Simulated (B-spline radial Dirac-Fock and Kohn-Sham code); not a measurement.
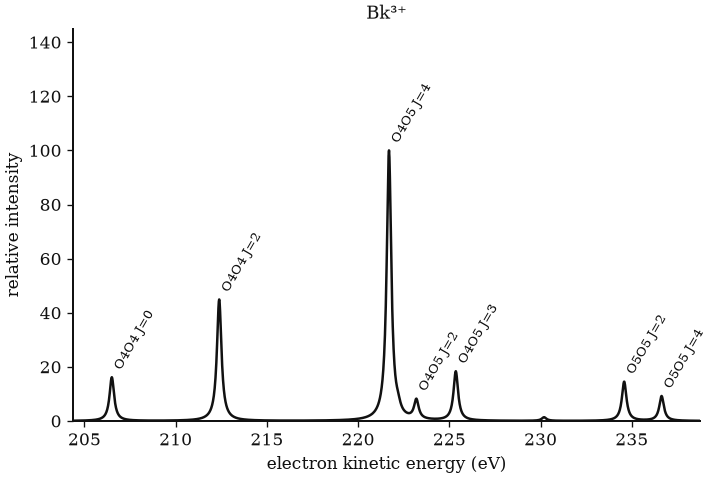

Figure. The Auger multiplet of an N6 hole with both final holes in O45, lines labelled by the leading pair of holes and J, broadened by 0.30 eV full width. Kinetic energies count from the vacuum level; very weak lines are left out. Lines are named by their largest jj component, which in light atoms can differ from the customary names. It refers to Bk³⁺ in the configuration [Rn] 5f8, inside a Watson sphere of charge −3 and radius 1.8 Å that stands in for a crystal. Level of theory: Dirac–Fock ΔSCF energies in intermediate coupling of the two holes, Coulomb rates, valence shells as spectators; calculated with a B-spline radial code.

Describe what the figure shows.

The strongest line is N6-O4O5 J=4 at 221.7 eV (47 % of the multiplet), followed by N6-O4O4 J=2 at 212.4 eV (21 %), N6-O4O5 J=3 at 225.4 eV (8.5 %), N6-O4O4 J=0 at 206.5 eV (7.6 %). The lines shown span 206.5 eV to 236.6 eV.
